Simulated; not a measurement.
# Layer-resolved density of states of Sr/Al(100)

The density of states of Sr/Al(100), projected onto the atoms of each layer (r²SCAN, 5 × 5 k-points in the plane). Symbols along the top name the layers, the dashed line is the Fermi level. The brightest or darkest 1 % of values share one colour.

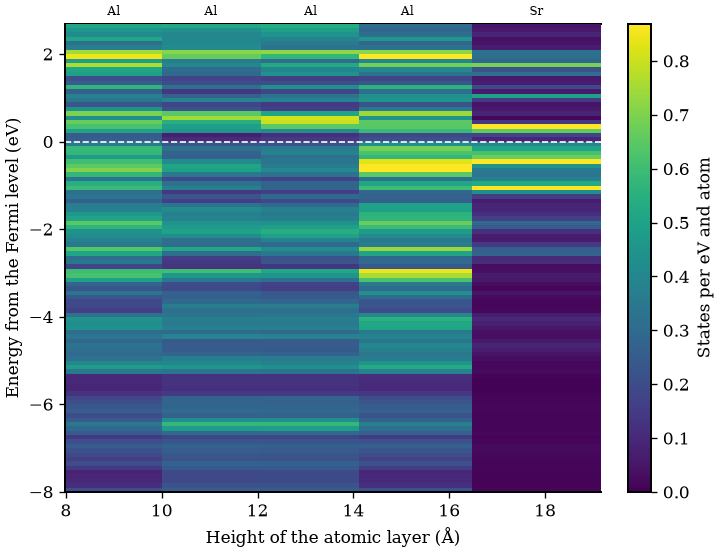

Within 1 eV of the Fermi level the Al layer at 15.1 Å has the most states, 0.55 per eV and atom, and the Al layers at 11.0 and 13.1 Å the fewest, 0.36. There is one Sr atom to 16.4 Å² of surface. Sr sits on the upper face alone, in hollows; whether it would rather sit elsewhere isn't told here. The lower face is bare. Only some of the empty bands were computed, so the map stops below the last of them and may lack states near its top.

Cost of the run (relaxation of atoms and DOS, r2SCAN, SrAl8, 18 atoms, k-mesh 5×5×1, cutoff 500 eV): 1.9 min of wall time on 4 threads of Arm Neoverse V1, shared host.
